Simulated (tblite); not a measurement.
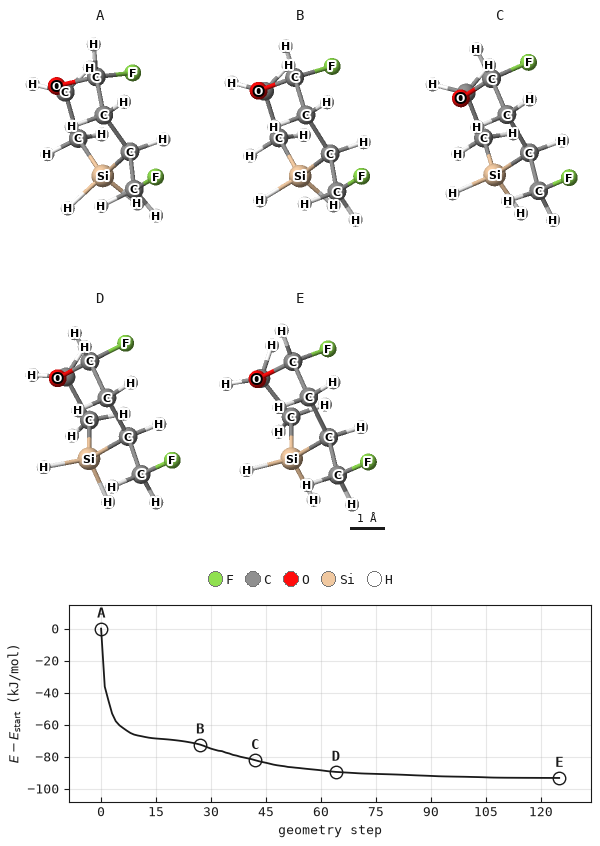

Frames of a relaxation of C6H12F2OSi, marked on the history of the run. A ball-and-stick model, seen from a free direction.

Theory: GFN2-xTB geometry optimisation, gas phase (tblite 0.8.0). 

Describe the path.

An H atom moves most after the best rigid fit: 1.15 Å. Largest moves by element: H 1.15 Å, F 0.45 Å, C 0.44 Å, Si 0.34 Å, O 0.31 Å. Near-neighbour distances that change, for instance: O–Si 3.059 → 2.613 Å, C–Si 1.802 → 1.908 Å, C–Si 1.848 → 1.915 Å, C–O 1.376 → 1.425 Å. Among the angles between lasting bonds that change: C–C–Si 119.1° → 105.7°, C–O–C 109.5° → 118.3°, C–Si–C 118.8° → 110.8°. Groups turn about C–Si by about 50°, C–C by about 45°, C–Si by about 25°. After 125 geometry steps the energy has fallen by 93.3 kJ/mol. The run took 4 s on 1 thread of Intel(R) Xeon(R) Processor @ 2.50GHz (shared host). From step 0 to 27: an H atom moves most (0.33 Å), energy −72.4 kJ/mol. From step 27 to 42: an H atom moves most (0.49 Å), energy −9.75 kJ/mol. From step 42 to 64: an H atom moves most (0.50 Å), energy −7.33 kJ/mol. From step 64 to 125: an H atom moves most (0.38 Å), energy −3.78 kJ/mol.
